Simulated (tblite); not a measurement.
**Run report: C6H5ClOSi, geometry relaxation**

C6H5ClOSi, computed with GFN2-xTB geometry optimisation, gas phase (tblite 0.8.0).

It belongs to a series of runs on one base structure; here: SiH2 inserted into a C-C bond.

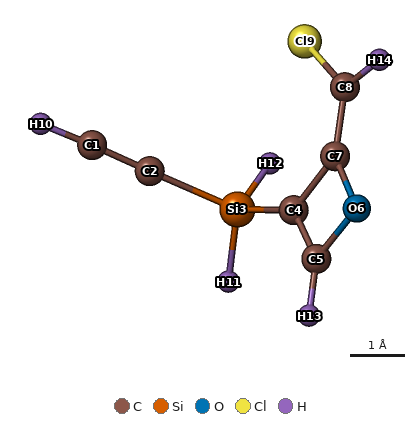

Fig. 1: The starting structure (ball-and-stick view, seen at a tilt; atoms are numbered from 1 in the order of the input). Bond lengths as drawn: C–C 1.21 to 1.46 Å, C–Cl 1.77 Å, C–H 1.07 to 1.09 Å, C–O 1.39 to 1.41 Å, C–Si 1.82 to 1.83 Å and H–Si 1.45 to 1.49 Å.

## Input
```
{"job": {"kind": "relax", "xc": "GFN2-xTB", "basis": "xTB"}, "charge": 0, "multiplicity": 1}
C     -2.066100     2.152400    -1.322700
C     -1.802800     1.077600    -0.826000
Si    -1.373200    -0.537600    -0.077900
C      0.207200    -0.427800     0.814400
C      0.600100    -0.355400     2.092000
O      1.964100    -0.330800     1.748400
C      1.606900    -0.411700     0.412000
C      2.204700    -0.457200    -0.764300
Cl     1.286500    -0.576300    -2.272800
H     -2.328600     3.099900    -1.741900
H     -2.495800    -1.013200     0.780400
H     -1.225300    -1.478600    -1.172800
H      0.134300    -0.312600     3.073600
H      3.287200    -0.429200    -0.764600
```

The first line tells a small driver script what to run in tblite; the rest is the geometry in Å.

Run on 1 CPU thread, shared host.

Run as:
```bash
OMP_NUM_THREADS=1 python <driver script> task.json out
```

## Output
```
step      E/eV     max force
  0    -695.57210    1.894
  1    -695.69144    2.783
  2    -695.73106    3.379
  3    -695.82482    0.834
  4    -695.85650    0.651
  5    -695.87892    0.670
  6    -695.88994    0.347
  7    -695.89813    0.281
  8    -695.90514    0.412
  9    -695.91058    0.271
 10    -695.91400    0.135
 11    -695.91692    0.179
 12    -695.92092    0.256
 13    -695.92568    0.238
 14    -695.92995    0.202
 15    -695.93243    0.110
 16    -695.93363    0.082
 17    -695.93457    0.101
 18    -695.93577    0.116
 19    -695.93730    0.103
 20    -695.93882    0.100
 21    -695.94003    0.092
 22    -695.94100    0.079
 23    -695.94187    0.077
 24    -695.94256    0.063
 25    -695.94299    0.048
 26    -695.94331    0.049
 27    -695.94374    0.056
 28    -695.94437    0.084
 29    -695.94500    0.075
 30    -695.94537    0.038
 31    -695.94554    0.032
 32    -695.94568    0.039
 33    -695.94590    0.055
 34    -695.94621    0.057
 35    -695.94653    0.040
 36    -695.94680    0.035
 37    -695.94702    0.034
 38    -695.94717    0.029
 39    -695.94727    0.020
 40    -695.94732    0.016
 41    -695.94736    0.019
 42    -695.94741    0.021
 43    -695.94747    0.018
 44    -695.94751    0.013
 45    -695.94754    0.012
 46    -695.94756    0.013
 47    -695.94760    0.014
 48    -695.94764    0.017
 49    -695.94768    0.015
 50    -695.94771    0.016
 51    -695.94773    0.018
 52    -695.94776    0.016
 53    -695.94782    0.024
 54    -695.94790    0.028
 55    -695.94802    0.034
 56    -695.94813    0.035
 57    -695.94826    0.028
 58    -695.94844    0.040
 59    -695.94870    0.056
 60    -695.94904    0.066
 61    -695.94934    0.060
 62    -695.94956    0.053
 63    -695.94974    0.036
 64    -695.94994    0.037
 65    -695.95016    0.047
 66    -695.95039    0.043
 67    -695.95063    0.045
 68    -695.95089    0.043
 69    -695.95118    0.043
 70    -695.95149    0.066
 71    -695.95187    0.078
 72    -695.95237    0.074
 73    -695.95294    0.061
 74    -695.95342    0.054
 75    -695.95362    0.052
 76    -695.95379    0.059
 77    -695.95402    0.037
 78    -695.95434    0.039
 79    -695.95478    0.051
 80    -695.95530    0.039
 81    -695.95573    0.035
 82    -695.95594    0.031
 83    -695.95607    0.030
 84    -695.95621    0.042
 85    -695.95633    0.022
 86    -695.95641    0.017
 87    -695.95645    0.014
 88    -695.95649    0.015
 89    -695.95653    0.015
 90    -695.95655    0.009
```

## Trajectory as extended XYZ (Å, eV, eV/Å), 15 of the 91 frames kept, from step=0 to step=90
```
14
Properties=species:S:1:pos:R:3:forces:R:3 step=0 energy=-695.57210
C    -2.0661    2.1524   -1.3227    0.0510  -0.4500   0.2670
C    -1.8028    1.0776   -0.8260   -0.3040   1.4870  -0.5670
Si   -1.3732   -0.5376   -0.0779   -1.3810  -0.6310  -0.2760
C     0.2072   -0.4278    0.8144   -0.9560   0.0010  -0.0750
C     0.6001   -0.3554    2.0920    0.1660   0.0500  -0.0810
O     1.9641   -0.3308    1.7484    1.5380   0.0840   1.1030
C     1.6069   -0.4117    0.4120   -1.4500  -0.0210  -0.2900
C     2.2047   -0.4572   -0.7643    0.4020  -0.0270  -0.0350
Cl    1.2865   -0.5763   -2.2728    0.8810   0.1610   1.1470
H    -2.3286    3.0999   -1.7419    0.1720  -0.5340   0.1940
H    -2.4958   -1.0132    0.7804    0.3420   0.2300  -0.0700
H    -1.2253   -1.4786   -1.1728   -0.0170  -0.2860  -0.2330
H     0.1343   -0.3126    3.0736    0.6380  -0.0230  -0.4210
H     3.2872   -0.4292   -0.7646   -0.0830  -0.0390  -0.6630
14
Properties=species:S:1:pos:R:3:forces:R:3 step=6 energy=-695.88994
C    -2.0770    2.1638   -1.3217   -0.0760   0.1740  -0.0690
C    -1.8101    1.1022   -0.8272   -0.0610  -0.0520  -0.0030
Si   -1.4531   -0.5652   -0.1206    0.0110  -0.1270   0.0700
C     0.1416   -0.4264    0.8272   -0.0270  -0.0220  -0.2170
C     0.6242   -0.3510    2.0790   -0.2110  -0.0060   0.1220
O     1.9840   -0.3303    1.7441    0.0260   0.0300   0.1780
C     1.5481   -0.4096    0.4156    0.0150  -0.0100  -0.2650
C     2.2256   -0.4569   -0.7169    0.0210   0.0100  -0.0290
Cl    1.3682   -0.5594   -2.1920    0.0350   0.0350  -0.1530
H    -2.3209    3.0978   -1.7452    0.0560  -0.0420   0.0260
H    -2.5037   -1.0010    0.8029   -0.0460   0.0590  -0.0010
H    -1.2354   -1.5186   -1.2079   -0.1140  -0.0680  -0.0460
H     0.2134   -0.3129    3.0631    0.2280   0.0180   0.2610
H     3.2941   -0.4329   -0.8225    0.1430   0.0010   0.1260
14
Properties=species:S:1:pos:R:3:forces:R:3 step=13 energy=-695.92568
C    -2.0892    2.1603   -1.3178   -0.0400   0.1990  -0.1060
C    -1.8461    1.0865   -0.8393    0.0140  -0.0850   0.0170
Si   -1.4766   -0.5776   -0.1319    0.1450  -0.1010   0.1600
C     0.1265   -0.4371    0.8219    0.0630   0.0080  -0.0480
C     0.6162   -0.3536    2.0785   -0.0300  -0.0050  -0.0250
O     1.9703   -0.3221    1.7380    0.1510  -0.0090  -0.1230
C     1.5389   -0.4082    0.4013   -0.1630  -0.0100  -0.0860
C     2.2404   -0.4509   -0.7194    0.0130   0.0060   0.0290
Cl    1.4271   -0.5388   -2.2291    0.1280   0.0160   0.0750
H    -2.3007    3.1014   -1.7408    0.0070  -0.0150   0.0240
H    -2.5269   -0.9740    0.8044   -0.0830   0.0020   0.0470
H    -1.2989   -1.5446   -1.2176   -0.0430  -0.0150  -0.0050
H     0.2990   -0.3098    3.0998   -0.0880  -0.0080   0.0090
H     3.3193   -0.4320   -0.7700   -0.0740   0.0190   0.0330
14
Properties=species:S:1:pos:R:3:forces:R:3 step=19 energy=-695.93730
C    -2.0898    2.1557   -1.3214    0.0020   0.0420  -0.0110
C    -1.8574    1.0744   -0.8487    0.0320  -0.0370   0.0440
Si   -1.4877   -0.5878   -0.1109   -0.0520   0.0740  -0.0490
C     0.1240   -0.4405    0.8226   -0.0520  -0.0140  -0.0200
C     0.6298   -0.3563    2.0742   -0.0500  -0.0100  -0.0490
O     1.9802   -0.3229    1.7095   -0.0030  -0.0050   0.0330
C     1.5237   -0.4089    0.3802   -0.0060   0.0010   0.0640
C     2.2459   -0.4456   -0.7255    0.0320   0.0150   0.0600
Cl    1.4926   -0.5260   -2.2546    0.0180  -0.0090  -0.0880
H    -2.2925    3.1053   -1.7341    0.0140  -0.0920   0.0280
H    -2.5575   -0.9584    0.8200    0.0110   0.0100   0.0270
H    -1.3433   -1.5554   -1.2074    0.0020   0.0160   0.0740
H     0.3077   -0.3131    3.0974    0.0260  -0.0090  -0.0880
H     3.3236   -0.4210   -0.7235    0.0250   0.0180  -0.0260
14
Properties=species:S:1:pos:R:3:forces:R:3 step=26 energy=-695.94331
C    -2.0837    2.1498   -1.3190   -0.0070   0.0200   0.0070
C    -1.8535    1.0712   -0.8405   -0.0260   0.0110   0.0170
Si   -1.5123   -0.5861   -0.0926   -0.0140   0.0000  -0.0390
C     0.1155   -0.4467    0.8049   -0.0050  -0.0130   0.0210
C     0.6200   -0.3633    2.0553    0.0180  -0.0060   0.0090
O     1.9698   -0.3283    1.6957    0.0210   0.0060   0.0000
C     1.5166   -0.4110    0.3641    0.0150  -0.0010   0.0100
C     2.2593   -0.4355   -0.7287    0.0210   0.0040   0.0030
Cl    1.5617   -0.5202   -2.2852   -0.0250  -0.0040  -0.0180
H    -2.2868    3.0961   -1.7320    0.0110   0.0020  -0.0200
H    -2.5764   -0.9397    0.8508    0.0170   0.0200   0.0290
H    -1.3732   -1.5655   -1.1725   -0.0160  -0.0440  -0.0150
H     0.3056   -0.3208    3.0784   -0.0380  -0.0090  -0.0100
H     3.3366   -0.4004   -0.7008    0.0270   0.0140   0.0070
14
Properties=species:S:1:pos:R:3:forces:R:3 step=32 energy=-695.94568
C    -2.0841    2.1544   -1.3130    0.0040  -0.0380  -0.0060
C    -1.8659    1.0759   -0.8279    0.0020   0.0000  -0.0300
Si   -1.5180   -0.5873   -0.0947   -0.0010  -0.0120   0.0190
C     0.1168   -0.4579    0.7940    0.0150   0.0040  -0.0130
C     0.6158   -0.3708    2.0460    0.0010   0.0000   0.0000
O     1.9676   -0.3278    1.6929   -0.0170  -0.0010   0.0050
C     1.5203   -0.4129    0.3591    0.0210   0.0020  -0.0080
C     2.2705   -0.4285   -0.7293    0.0020  -0.0040  -0.0120
Cl    1.5816   -0.5202   -2.2922   -0.0010   0.0020   0.0330
H    -2.2785    3.0946   -1.7428    0.0000   0.0260   0.0040
H    -2.5671   -0.9189    0.8742    0.0090   0.0030   0.0100
H    -1.3949   -1.5880   -1.1595   -0.0280   0.0160  -0.0060
H     0.2873   -0.3296    3.0645   -0.0030  -0.0100   0.0080
H     3.3479   -0.3835   -0.6933   -0.0050   0.0120  -0.0040
14
Properties=species:S:1:pos:R:3:forces:R:3 step=39 energy=-695.94727
C    -2.0840    2.1482   -1.3211    0.0080   0.0170  -0.0020
C    -1.8718    1.0678   -0.8383    0.0150  -0.0050  -0.0030
Si   -1.5242   -0.5890   -0.0899    0.0110   0.0020   0.0010
C     0.1220   -0.4654    0.7803   -0.0020  -0.0040   0.0030
C     0.6108   -0.3788    2.0366   -0.0030  -0.0050   0.0000
O     1.9645   -0.3274    1.6940    0.0060  -0.0010   0.0120
C     1.5292   -0.4120    0.3566   -0.0130   0.0080   0.0110
C     2.2853   -0.4210   -0.7276   -0.0100   0.0140   0.0100
Cl    1.5960   -0.5189   -2.2882   -0.0020   0.0010  -0.0150
H    -2.2684    3.0959   -1.7408   -0.0060  -0.0110  -0.0050
H    -2.5552   -0.8989    0.9049    0.0000   0.0010   0.0090
H    -1.4402   -1.5948   -1.1522   -0.0070  -0.0070  -0.0080
H     0.2733   -0.3453    3.0529    0.0060  -0.0040  -0.0060
H     3.3618   -0.3609   -0.6894   -0.0030  -0.0050  -0.0060
14
Properties=species:S:1:pos:R:3:forces:R:3 step=45 energy=-695.94754
C    -2.0794    2.1484   -1.3218   -0.0010   0.0000  -0.0070
C    -1.8653    1.0666   -0.8426    0.0080   0.0000   0.0060
Si   -1.5230   -0.5898   -0.0902   -0.0020   0.0030  -0.0040
C     0.1225   -0.4672    0.7807   -0.0040   0.0020   0.0010
C     0.6101   -0.3824    2.0375   -0.0010  -0.0010   0.0010
O     1.9640   -0.3270    1.6964    0.0030   0.0060  -0.0070
C     1.5294   -0.4089    0.3582   -0.0040  -0.0020  -0.0010
C     2.2839   -0.4151   -0.7272    0.0010  -0.0120   0.0010
Cl    1.5948   -0.5178   -2.2882   -0.0080   0.0090   0.0010
H    -2.2700    3.0938   -1.7437    0.0040  -0.0070  -0.0010
H    -2.5504   -0.8953    0.9107    0.0010   0.0040  -0.0030
H    -1.4494   -1.5965   -1.1534    0.0010  -0.0010   0.0070
H     0.2716   -0.3499    3.0532    0.0030  -0.0090   0.0040
H     3.3606   -0.3593   -0.6919    0.0000   0.0090   0.0030
14
Properties=species:S:1:pos:R:3:forces:R:3 step=51 energy=-695.94773
C    -2.0759    2.1466   -1.3254    0.0010  -0.0070  -0.0030
C    -1.8567    1.0671   -0.8435   -0.0070   0.0020  -0.0030
Si   -1.5225   -0.5900   -0.0901   -0.0070  -0.0020   0.0030
C     0.1217   -0.4689    0.7817    0.0030  -0.0060   0.0010
C     0.6101   -0.3856    2.0384    0.0040  -0.0020   0.0020
O     1.9635   -0.3248    1.6959    0.0010  -0.0060   0.0000
C     1.5277   -0.4069    0.3582    0.0080   0.0000   0.0000
C     2.2820   -0.4148   -0.7272   -0.0010   0.0170  -0.0050
Cl    1.5915   -0.5120   -2.2882   -0.0020   0.0000   0.0050
H    -2.2692    3.0907   -1.7485    0.0060   0.0040  -0.0060
H    -2.5481   -0.8894    0.9141   -0.0090   0.0040  -0.0030
H    -1.4562   -1.5998   -1.1508    0.0050   0.0010   0.0070
H     0.2728   -0.3590    3.0546    0.0010  -0.0040   0.0040
H     3.3585   -0.3535   -0.6915   -0.0030  -0.0020  -0.0020
14
Properties=species:S:1:pos:R:3:forces:R:3 step=58 energy=-695.94844
C    -2.0617    2.1362   -1.3489    0.0150   0.0030   0.0150
C    -1.8394    1.0649   -0.8503   -0.0200  -0.0080  -0.0140
Si   -1.5274   -0.5886   -0.0803    0.0270  -0.0050   0.0290
C     0.1216   -0.4830    0.7879   -0.0070   0.0210   0.0170
C     0.6153   -0.4074    2.0433    0.0040  -0.0110   0.0030
O     1.9668   -0.3265    1.6947   -0.0180  -0.0230   0.0220
C     1.5254   -0.4008    0.3593   -0.0210   0.0160  -0.0050
C     2.2740   -0.3887   -0.7297   -0.0030  -0.0250   0.0040
Cl    1.5755   -0.4850   -2.2862    0.0000   0.0070  -0.0130
H    -2.2495    3.0787   -1.7774    0.0030   0.0060  -0.0180
H    -2.5608   -0.8576    0.9244    0.0000  -0.0010   0.0030
H    -1.4743   -1.6134   -1.1262    0.0020  -0.0040  -0.0090
H     0.2840   -0.4026    3.0625    0.0040   0.0050  -0.0160
H     3.3500   -0.3267   -0.6953    0.0140   0.0210  -0.0180
14
Properties=species:S:1:pos:R:3:forces:R:3 step=64 energy=-695.94994
C    -2.0253    2.1194   -1.3885    0.0020   0.0080  -0.0100
C    -1.8163    1.0542   -0.8712   -0.0020  -0.0080   0.0040
Si   -1.5300   -0.5846   -0.0576   -0.0210   0.0130  -0.0280
C     0.1204   -0.4952    0.8068   -0.0010   0.0270  -0.0190
C     0.6260   -0.4547    2.0584   -0.0110   0.0080   0.0000
O     1.9716   -0.3449    1.7003    0.0220  -0.0020  -0.0180
C     1.5189   -0.3828    0.3659    0.0060  -0.0350   0.0080
C     2.2540   -0.3490   -0.7324   -0.0090   0.0170   0.0040
Cl    1.5314   -0.4279   -2.2800   -0.0030   0.0150  -0.0020
H    -2.2069    3.0518   -1.8434    0.0180  -0.0240   0.0060
H    -2.5807   -0.8009    0.9416    0.0160  -0.0150   0.0210
H    -1.4975   -1.6345   -1.0810    0.0040   0.0030   0.0040
H     0.3039   -0.4854    3.0791   -0.0020  -0.0010   0.0160
H     3.3299   -0.2661   -0.7204   -0.0180  -0.0070   0.0140
14
Properties=species:S:1:pos:R:3:forces:R:3 step=71 energy=-695.95187
C    -1.9719    2.0909   -1.4491    0.0020  -0.0140  -0.0060
C    -1.7911    1.0369   -0.8994   -0.0040   0.0060   0.0080
Si   -1.5409   -0.5777   -0.0292   -0.0220  -0.0050  -0.0110
C     0.1130   -0.4963    0.8282    0.0040  -0.0600  -0.0100
C     0.6373   -0.5097    2.0729   -0.0030   0.0040   0.0030
O     1.9778   -0.3831    1.6996    0.0080  -0.0260  -0.0190
C     1.5047   -0.3758    0.3721    0.0000   0.0780   0.0010
C     2.2190   -0.2841   -0.7361    0.0110  -0.0230  -0.0110
Cl    1.4727   -0.3282   -2.2741   -0.0030   0.0360   0.0080
H    -2.1304    3.0108   -1.9356    0.0150  -0.0040  -0.0010
H    -2.5869   -0.7379    0.9859    0.0100  -0.0160   0.0050
H    -1.5313   -1.6634   -1.0169   -0.0030   0.0160   0.0140
H     0.3337   -0.5935    3.0963   -0.0140   0.0280   0.0180
H     3.2936   -0.1894   -0.7368    0.0000  -0.0200   0.0020
14
Properties=species:S:1:pos:R:3:forces:R:3 step=77 energy=-695.95402
C    -1.9323    2.0643   -1.4972    0.0130  -0.0090   0.0180
C    -1.7814    1.0233   -0.9146   -0.0020  -0.0020   0.0130
Si   -1.5563   -0.5732   -0.0058    0.0150  -0.0150   0.0240
C     0.1057   -0.5075    0.8378    0.0000   0.0070   0.0090
C     0.6430   -0.5551    2.0766    0.0050   0.0170   0.0010
O     1.9798   -0.4161    1.6912   -0.0130   0.0260   0.0210
C     1.4908   -0.3604    0.3715    0.0100  -0.0350  -0.0080
C     2.1966   -0.2399   -0.7393    0.0040   0.0030   0.0020
Cl    1.4399   -0.2316   -2.2720    0.0000   0.0320   0.0000
H    -2.0600    2.9785   -2.0026    0.0010  -0.0040  -0.0160
H    -2.5820   -0.7021    1.0331   -0.0220  -0.0020  -0.0080
H    -1.5656   -1.6828   -0.9646   -0.0200   0.0010  -0.0150
H     0.3505   -0.6551    3.1027   -0.0050  -0.0020  -0.0180
H     3.2706   -0.1426   -0.7390    0.0140  -0.0160  -0.0210
14
Properties=species:S:1:pos:R:3:forces:R:3 step=84 energy=-695.95621
C    -1.8838    2.0317   -1.5337   -0.0050   0.0220  -0.0150
C    -1.7727    1.0053   -0.9179    0.0130  -0.0270   0.0300
Si   -1.5730   -0.5750    0.0247    0.0100   0.0070   0.0040
C     0.1010   -0.5181    0.8449   -0.0010   0.0240  -0.0040
C     0.6486   -0.5876    2.0779    0.0000  -0.0090  -0.0060
O     1.9814   -0.4389    1.6846    0.0060  -0.0090   0.0080
C     1.4823   -0.3559    0.3693    0.0010  -0.0070   0.0030
C     2.1798   -0.1965   -0.7421    0.0070   0.0120   0.0090
Cl    1.4132   -0.1077   -2.2670   -0.0110  -0.0070  -0.0070
H    -1.9846    2.9299   -2.0733    0.0010  -0.0060   0.0010
H    -2.5903   -0.6693    1.0753   -0.0160   0.0040  -0.0040
H    -1.6199   -1.6970   -0.9180   -0.0090  -0.0150  -0.0130
H     0.3623   -0.7123    3.1028    0.0030   0.0070  -0.0060
H     3.2550   -0.1092   -0.7497    0.0010   0.0040   0.0010
14
Properties=species:S:1:pos:R:3:forces:R:3 step=90 energy=-695.95655
C    -1.8692    2.0202   -1.5485    0.0030  -0.0040   0.0060
C    -1.7604    1.0013   -0.9196   -0.0010   0.0070  -0.0040
Si   -1.5750   -0.5736    0.0334   -0.0030  -0.0080  -0.0010
C     0.1006   -0.5171    0.8507    0.0000  -0.0020  -0.0010
C     0.6533   -0.6036    2.0801    0.0000   0.0000  -0.0010
O     1.9847   -0.4501    1.6841   -0.0020  -0.0010  -0.0040
C     1.4804   -0.3509    0.3719    0.0020  -0.0020  -0.0030
C     2.1714   -0.1778   -0.7416    0.0000  -0.0010  -0.0030
Cl    1.3938   -0.0802   -2.2612   -0.0020   0.0000   0.0030
H    -1.9644    2.9133   -2.0971    0.0000   0.0010  -0.0020
H    -2.6000   -0.6503    1.0787    0.0020   0.0000  -0.0020
H    -1.6333   -1.7035   -0.9014    0.0000   0.0030   0.0040
H     0.3710   -0.7388    3.1045   -0.0010   0.0030   0.0040
H     3.2463   -0.0893   -0.7563    0.0010   0.0040   0.0040
```

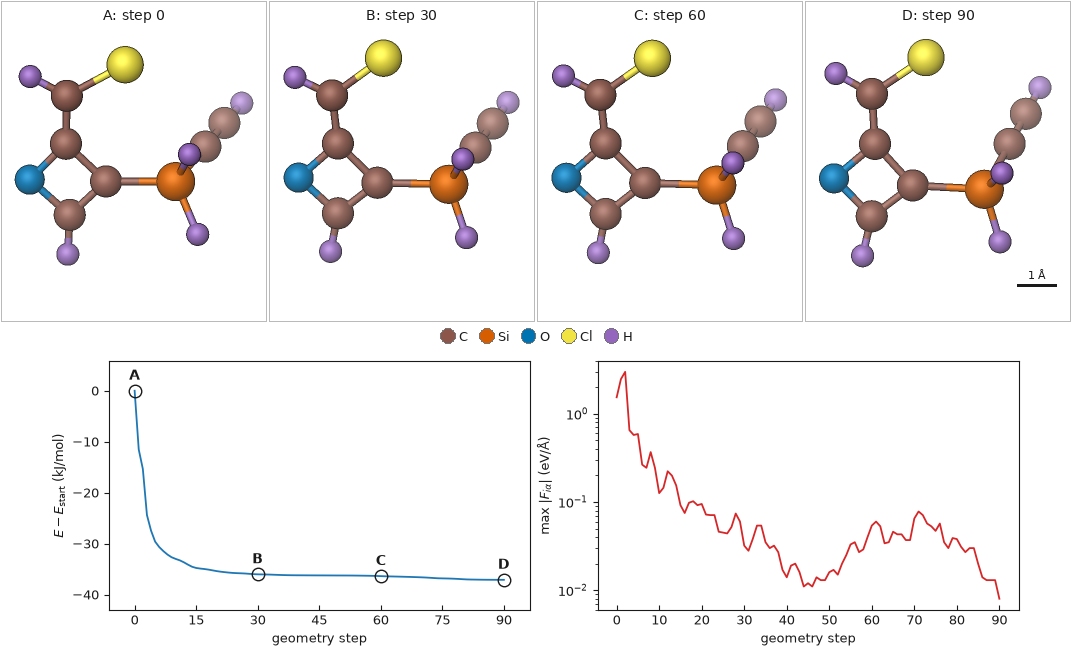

Fig. 2: Frames of the relaxation (ball-and-stick view, seen at an oblique angle) above the curves, on which the letters mark them (steps are counted from 0).

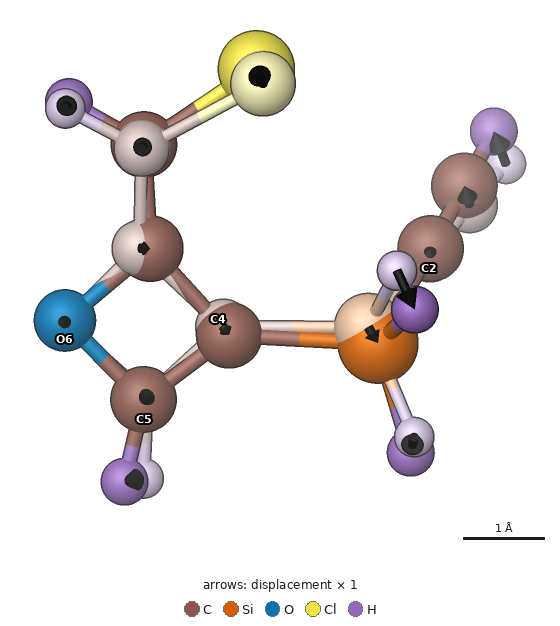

Fig. 3: Start (faint) and end (solid) with the displacements as black arrows, at true length (ball-and-stick view, seen at an oblique angle). The two geometries are laid on each other by the best rigid fit. Over 90 geometry steps the energy falls by 37.1 kJ/mol. Largest force component: 1.5 eV/Å at the start, 0.008 eV/Å at the end. The largest moves after the best rigid fit, 0.54 Å, are those of H10 and H12. By element the largest moves are H 0.54 Å, Cl 0.50 Å, C 0.33 Å, Si 0.23 Å, O 0.13 Å. Among the contacts that change: C8–Cl9 1.770 → 1.710 Å, Si3–C4 1.818 → 1.865 Å, Si3–H11 1.491 → 1.466 Å, O6–C7 1.386 → 1.409 Å. Among the angles that change: O6–C7–C8 138.1° → 127.3°, C4–C7–C8 132.9° → 141.2°, O6–C5–H13 129.4° → 122.4°. (Atoms are counted from 1 in the order of the input.)

## Summary

```json
{"quantity": "outcome", "value": "converged"}
{"quantity": "total energy", "value": "−695.9566 eV"}
{"quantity": "wall time", "value": "0.77 s"}
{"quantity": "peak memory", "value": "0.18 GiB"}
```

Hardware used: one thread of Arm Neoverse V1. The machine was shared with other jobs.
